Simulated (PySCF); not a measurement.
```xyz
11

N     2.5939   -0.7212    1.3356
C     1.8930   -0.5611    0.4431
Si    0.7392   -0.2924   -0.9993
C    -0.6530    0.8393   -0.3640
Si   -1.6215    0.1681    1.1314
H     0.2326   -1.6121   -1.3838
H     1.5460    0.3163   -2.0606
H    -0.2263    1.8089   -0.1009
H    -1.3414    1.0261   -1.1898
H    -0.8223    0.0961    2.3454
H    -2.3347   -1.0654    0.8169
```

Geometry: GFN2-xTB.

Theory: UKS B3LYP, pcH-1 on C H N Si, non-relativistic, mean-field spin-orbit, GIAO (PySCF).

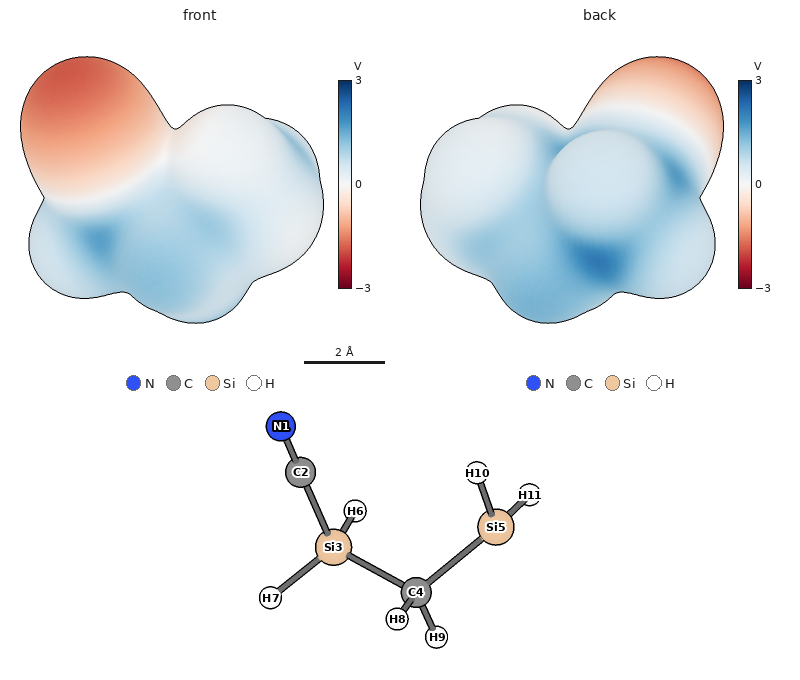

C$_{2}$H$_{6}$NSi$_{2}$ (SMILES N#C[SiH2]C[SiH2]) (doublet). The molecular electrostatic potential painted on the density surface at 0.002 e/bohr³, seen from the front and from behind; red is negative and blue positive. The bare structure is drawn below in the same view.

Question: Which sites attract a positive test charge, and which a negative one?

Answer: A positive charge is drawn to the negative regions and a negative charge to the positive ones. The most negative region (about −1.8 V, or −42 kcal/mol for a unit charge) lies over N1, the most positive (about +2.0 V, or +46 kcal/mol for a unit charge) over Si3. N1 is a likely acceptor of a hydrogen bond.

The PySCF run behind this (11 atoms in its input) took 35 s (wall time) on one thread of Arm Neoverse V2, with a peak memory of 0.7 GiB. The host was shared, so the time is rough.
